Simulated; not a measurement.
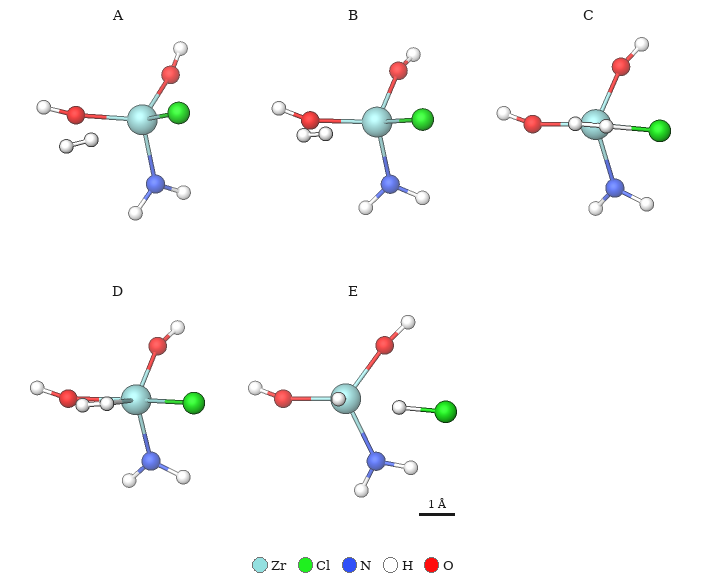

5 geometries from one relaxation of ZrNH6O2Cl, in shuffled order. The picture is a ball-and-stick view, seen at a tilt.

The run was meant to prepare an end point of a later path (reaction) calculation, from a guessed geometry; whether the relaxed structure still is that end point isn't judged here.

All numbers below come from RKS B3LYP-D4/def2-SVP. (no spin polarisation; force threshold 0.03 eV/Å; at most 50 steps)

Order the frames from highest to lowest energy.

Answer. E, C, D, B, A. They are steps 0, 12, 17, 22, 31, at +169.1 kJ/mol, +140.2 kJ/mol, +31.2 kJ/mol, +4.66 kJ/mol relative to the last. The energy falls by 169.1 kJ/mol in 29 accepted moves (31 points after the start). The largest force component goes from 0.76 to 0.023 eV/Å. The line search rejected the trial steps at points 2, 26 of the run, counted from 0. An H atom moves most after the best rigid fit: 2.29 Å. By element the largest moves are H 2.29 Å, Cl 1.19 Å, O 1.18 Å, Zr 0.93 Å, N 0.69 Å. Among the contacts that change: H–Zr 1.861 → 4.418 Å, Cl–H 1.343 → 2.974 Å, Cl–Zr 3.719 → 2.408 Å, H–H 1.855 → 0.761 Å. New bonds form, among them: Cl–Zr (3.72 → 2.41 Å), H–H (1.85 → 0.76 Å). Bonds break, among them: Cl–H (1.34 → 2.97 Å), H–Zr (1.86 → 4.42 Å). Among the angles between lasting bonds that change: Zr–O–H 160.4° → 170.0°, N–Zr–O 114.3° → 107.0°, Zr–N–H 123.1° → 125.5°. Cost: 64 s on 4 threads of Arm Neoverse V2, on a shared host, peak memory 0.31 GiB.
